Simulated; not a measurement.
Single-point calculation of Hf$_{4}$C

- system: Hf$_{4}$C (P6/mmm, 5 atoms in the cell)
- method: DFT PBE, scalar-relativistic, plane waves, PAW, no spin polarisation

The structure was made by a generator, so it may or may not be a known phase. Figures and captions count atoms from 1; the log counts them from 0 in places.

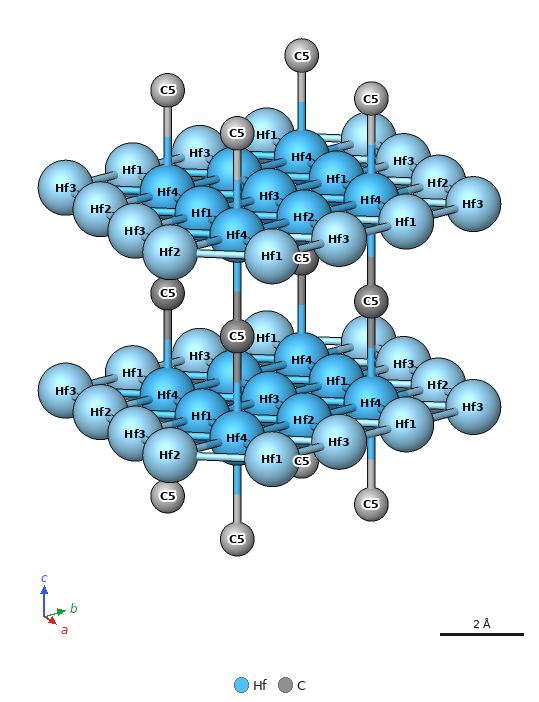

Fig. 1: The structure (ball-and-stick view of the cell of the calculation, seen slightly off an axis; neighbours outside the cell are drawn fainter; atoms are numbered from 1 in the order of the input). An atom can appear more than once, as a periodic image. Near neighbours in the periodic cell (some may lie outside the picture): Hf has 6 Hf at 2.50 Å; Hf has 2 C at 2.51 Å and 6 Hf at 2.50 Å; C has 2 Hf at 2.51 Å.

**The input**
```yaml
crystal:
  lattice:
    - [4.99565283, 0.0, 0.0]
    - [-2.49782642, 4.32636226, 0.0]
    - [0.0, 0.0, 5.01636948]
  atoms:
    - { symbol: Hf, position: [0.5, 0.0, 0.0] }
    - { symbol: Hf, position: [0.0, 0.5, 0.0] }
    - { symbol: Hf, position: [0.5, 0.5, 0.0] }
    - { symbol: Hf, position: [0.0, 0.0, 0.0] }
    - { symbol: C, position: [0.0, 0.0, 0.5] }
basis:
  ecutwfc: 420
kpoints:
  mp_grid: { grid: [6, 6, 4] }
hamiltonian:
  xc: pbe
scf:
  occupations: { method: gaussian, width: 0.1 }
  lower_state_search: "off"
output:
  forces: true
  stress: true
  eigenvalues: true
```

Command:
```bash
dft run input.yaml --threads 1 --pin off --max-ram 2560MiB --backend cpu --events-out ev --progress --plain --runs-dir out
```

**Output**
```
Engine: dft, x86_64-unknown-linux-gnu
Pseudopotentials: kind: paw
Pseudopotential: Hf, paw, valence charge 26, recommended cutoff 420 eV (normal), Hf.paw
Pseudopotential: C, paw, valence charge 4, recommended cutoff 420 eV (normal), C.paw
Functional definition: PBE
  parameter kappa = 0.804
  parameter beta = 0.06672455060314922
  exchange = pbe_x(kappa = kappa, mu = beta*pi^2/3)
  correlation = pbe_c(beta = beta)
Crystal: 5 atoms, lattice volume = 108.419 Å³
Basis set: ecut = 420 eV, 2147 PW (Γ), exchange–correlation on 72×72×72 points (8 copies of the dense FFT grid, shifted against one another)
Bands: 65, of which v1, the nominal top of the filled ones, is band 54 counted from 1 (53 counted from 0)
Symmetry: 24 space group operations
Space group: P6/mmm (ITA 191), of the structure as read, at distance tolerance 4.8e-5 Å
k-points: 21 of 144
Non-local potential: Hf, projectors of the file, l = 0: 3, l = 1: 2, l = 2: 2, l = 3: 3
Non-local potential: C, projectors of the file, l = 0: 2, l = 1: 2, l = 2: 1
PAW form: soft (Blöchl's): semilocal exchange-correlation on the pseudo side does not see the compensation charge
PAW one-centre angular grid: Hf, 590 points (default); XC on 64 Gauss nodes
PAW one-centre angular grid: C, 110 points (default); XC on 64 Gauss nodes
Initial density: superposition of atomic densities (neutral atoms: chi_scale 0, normalization atom), corrected by the library's trained network
Initial wavefunctions: pseudopotential atomic-orbital guess
Functional: x = pbe(κ = 0.804, μ = 0.2195149727645171), c = pbe(β = 0.06672455060314922)
SCF iter   1: F=—  HF=-63120.494158 eV  |F-HF|=—  |Δ(HF+E_count)|=         —  Δρ=1.44e-2  dr2=5.03e-1  ethr=1.77e-3  ⟨swp⟩=5.0  Hψ=4244  notcnv=0  defer=5
preconditioner: auto → LDOS  [metal: Δε(μ)=0.039 eV  Ē_g=16.696 eV  σ=0.100 eV  W_gap=0.21  n_scr=28 (ndim 8)  ℏωp=35.7 eV  f_vac=0.194  D(μ)=3.06/eV (n_scr^D=20)  β→1.0]
SCF iter   2: F=—  HF=-63120.432062 eV  |F-HF|=—  |Δ(HF+E_count)|=   6.21e-2  Δρ=1.05e-2  dr2=2.54e-1  ethr=4.66e-4  ⟨swp⟩=2.1  Hψ=1949  notcnv=0  defer=70
SCF iter   3: F=—  HF=-63120.399722 eV  |F-HF|=—  |Δ(HF+E_count)|=   3.23e-2  Δρ=1.81e-3  dr2=8.56e-3  ethr=2.35e-4  ⟨swp⟩=2.0  Hψ=1637  notcnv=0  defer=70
SCF iter   4: F=—  HF=-63120.398885 eV  |F-HF|=—  |Δ(HF+E_count)|=   8.37e-4  Δρ=3.53e-4  dr2=2.21e-4  ethr=7.92e-6  ⟨swp⟩=1.7  Hψ=1563  notcnv=0  defer=61
SCF iter   5: F=—  HF=-63120.398909 eV  |F-HF|=—  |Δ(HF+E_count)|=   2.39e-5  Δρ=1.73e-4  dr2=2.28e-5  ethr=2.04e-7  ⟨swp⟩=2.0  Hψ=2441  notcnv=0  defer=61
SCF iter   6: F=—  HF=-63120.398892 eV  |F-HF|=—  |Δ(HF+E_count)|=   1.72e-5  Δρ=6.38e-5  dr2=4.29e-6  ethr=2.11e-8  ⟨swp⟩=2.2  Hψ=2478  notcnv=0  defer=61
SCF iter   7: F=—  HF=-63120.398952 eV  |F-HF|=—  |Δ(HF+E_count)|=   6.03e-5  Δρ=1.35e-5  dr2=2.22e-7  ethr=3.97e-9  ⟨swp⟩=2.0  Hψ=2273  notcnv=0  defer=61
SCF iter   8: F=-63120.398952 eV  HF=-63120.398952 eV  |F-HF|=1.90e-8  |Δ(HF+E_count)|=   3.85e-8  Δρ=4.21e-6  dr2=9.80e-9  ethr=9.26e-11  ⟨swp⟩=10.4  Hψ=6189  notcnv=0
SCF 1 converged in 8 iterations: F = -63120.398952 eV  dr2 = 9.80e-9
  greatest PAW one-centre occupation: 0.998 electrons in one spin orbital (limit 2), on the Hf atom at site 3 (counted from 0), in its partial waves of l = 0
```

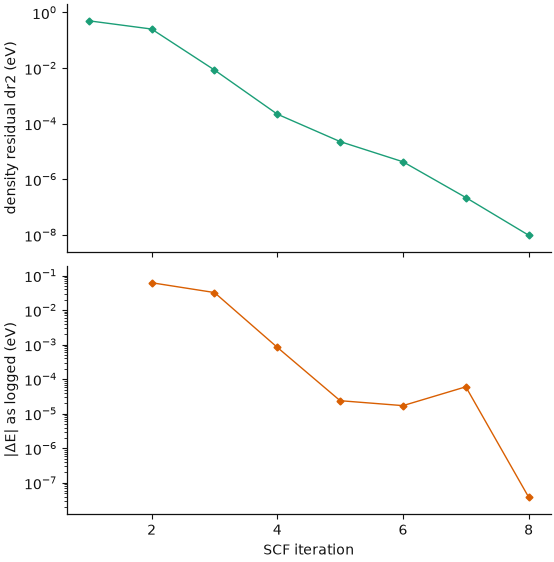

Fig. 2: Convergence of the self-consistent field: density residual dr2 and size of the energy change against the SCF iteration. The residual falls at every step.

```
SCF converged after 8 iterations
Free energy (F): -63120.398952 eV
Harris-Foulkes:  -63120.398952 eV  (|F-HF|=1.90e-8)
Internal energy: -63120.380455 eV  (E = F + TS)
E sigma→0 (E₀):  -63120.389704 eV
Entropy (-TS):   -0.018497 eV (-3.699 meV/atom)
Fermi energy:    15.789434 eV
--- Per-component energies (eV) ---
  E_band       = -186.517755
  E_kinetic    = 1847.973964
  E_local      = -30871.274238  (includes V_loc(G=0)·N_el)
  E_nonlocal   = -4941.569280
  E_hartree    = 14641.178663
  E_xc         = -1265.465468
  E_vxc        = -1147.083035  (∫ρ·V_xc dr)
  E_paw        = -27826.833815  (= ΣΔE_a)
  E_vpaw       = 5643.080307  (= ΣTr[D̂ρ^β])
  E_aug_tail   = -0.000002  (compensation charges beyond the density's cutoff)
  E_ewald      = -14704.390279
  E_smearing   = -0.018497  (= −TS)
  E_closure    = 0.000000  (closes the sum)
  Σ components = -63120.398952   (vs F -63120.398952, Δ=0.00e0)
--- Forces (eV/Å), atoms counted from 1 ---
  atom   1  Hf     0.00000000     0.00000000     0.00000000
  atom   2  Hf     0.00000000     0.00000000    -0.00000000
  atom   3  Hf    -0.00000000     0.00000000     0.00000000
  atom   4  Hf     0.00000000    -0.00000000    -0.00000000
  atom   5  C     -0.00000000     0.00000000    -0.00000000
  max |Σ_I F_I| component: 1.30e-29 eV/Å
--- Stress (GPa, compression-positive) ---
       63.662023      -0.000000       0.000000
       -0.000000      63.662023       0.000000
        0.000000       0.000000     -20.751524
  P = ⅓ Tr σ = 35.5242 GPa (355.242 kbar)
--- Band table (eV; the first three rows and the last of 21) ---
  k-point 0: bands = ["-45.9353", "-45.3347", "-45.3347", "-44.8776", "-16.8189", "-16.7553", "-16.7553", "-14.7966", "-14.0572", "-14.0572", "-13.5065", "-13.4155", "-13.2989", "-13.2989", "-12.3061", "-12.3061", "4.2328", "4.3941", "4.3941", "4.4321", "4.4408", "4.4408", "4.4571", "4.4685", "4.4839", "4.4839", "4.5017", "4.5431", "4.5431", "4.6151", "4.6151", "4.6613", "4.6613", "4.6634", "4.6690", "4.6690", "4.6978", "4.9898", "5.0355", "5.0834", "5.0834", "5.1487", "5.1487", "5.1518", "6.5001", "10.6174", "11.3380", "11.3380", "11.3996", "13.2787", "13.3613", "13.3613", "14.7820", "14.8653", "15.4152", "15.4152", "18.0582", "18.0582", "18.5109", "18.5109", "20.1655", "20.8808", "21.1544", "21.8281", "21.9796"]
  k-point 1: bands = ["-45.9353", "-45.3347", "-45.3347", "-44.8776", "-16.8188", "-16.7552", "-16.7552", "-14.7982", "-14.0577", "-14.0577", "-13.5064", "-13.4171", "-13.2989", "-13.2989", "-12.3061", "-12.3061", "4.2328", "4.3942", "4.3942", "4.4319", "4.4407", "4.4407", "4.4575", "4.4684", "4.4843", "4.4843", "4.5017", "4.5431", "4.5431", "4.6152", "4.6152", "4.6611", "4.6611", "4.6634", "4.6690", "4.6690", "4.6978", "4.9899", "5.0355", "5.0834", "5.0834", "5.1409", "5.1494", "5.1494", "6.8128", "10.4685", "11.3459", "11.3459", "11.3536", "12.9059", "12.9059", "13.1858", "13.7846", "15.4841", "16.2841", "16.2841", "18.0591", "18.0591", "18.8078", "18.9134", "18.9134", "21.5250", "21.8092", "21.9378", "21.9378"]
  k-point 2: bands = ["-45.9353", "-45.3347", "-45.3347", "-44.8776", "-16.8188", "-16.7550", "-16.7550", "-14.7998", "-14.0583", "-14.0583", "-13.5065", "-13.4187", "-13.2988", "-13.2988", "-12.3061", "-12.3061", "4.2327", "4.3942", "4.3942", "4.4317", "4.4407", "4.4407", "4.4579", "4.4682", "4.4848", "4.4848", "4.5018", "4.5430", "4.5430", "4.6152", "4.6152", "4.6609", "4.6609", "4.6634", "4.6691", "4.6691", "4.6978", "4.9899", "5.0356", "5.0833", "5.0833", "5.1322", "5.1501", "5.1501", "7.2074", "10.1668", "11.3167", "11.3537", "11.3537", "12.6002", "12.6002", "13.0980", "13.1906", "16.8149", "16.8349", "17.1107", "17.1107", "18.0599", "18.0599", "19.5296", "19.5296", "21.7904", "22.0624", "22.0624", "22.1833"]
  k-point 20: bands = ["-45.5983", "-45.5983", "-45.3916", "-44.9182", "-15.5845", "-15.5845", "-15.2019", "-15.0082", "-15.0082", "-14.3884", "-14.3884", "-14.1232", "-13.4733", "-13.3344", "-13.2237", "-13.2237", "4.3670", "4.4049", "4.4049", "4.4829", "4.4858", "4.4858", "4.4865", "4.4932", "4.4932", "4.5133", "4.5133", "4.5141", "4.5141", "4.5333", "4.5411", "4.5742", "4.5742", "4.5833", "4.5833", "4.6341", "4.6357", "4.9223", "4.9429", "5.0594", "5.0594", "5.1145", "5.1224", "5.1224", "7.2473", "12.7449", "13.4926", "13.4926", "14.8724", "14.8724", "15.2557", "15.3110", "15.3110", "15.3401", "15.3401", "15.8800", "15.8824", "17.4456", "17.4456", "17.7220", "17.7220", "18.0170", "18.0170", "19.6606", "21.3346"]
```

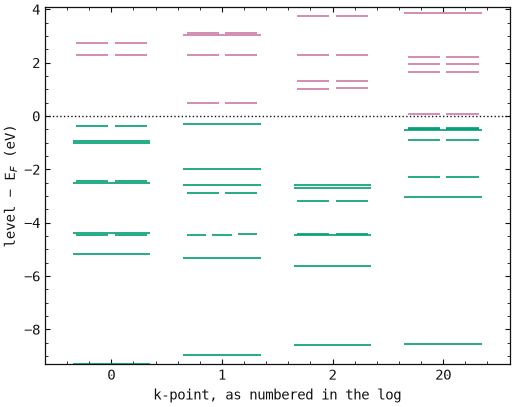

Fig. 3: Kohn–Sham levels near the Fermi level (dotted) at the few k-points that the log prints; levels within 0.02 eV of each other stand side by side. The system is metallic on the full mesh.

**Key numbers**

```tsv
quantity	value
outcome	converged
space group (tolerance 0.01 Å)	P6/mmm (191)
electrons treated	108
free energy	−63120.3990 eV
Fermi energy	15.789 eV
gap on the k-point mesh	none (metallic)
pressure	35.52 GPa
largest force (length of the vector)	under 0.001 eV/Å
hardware	1 thread of Intel Xeon @ 2.50GHz (Skylake/Cascade Lake), 189 GiB of memory available, shared host
wall time	32 s (CPU time 20 s; the host was busy)
peak memory	0.45 GiB
```

**Remarks**

Spin–orbit coupling is left out, which matters for Hf.
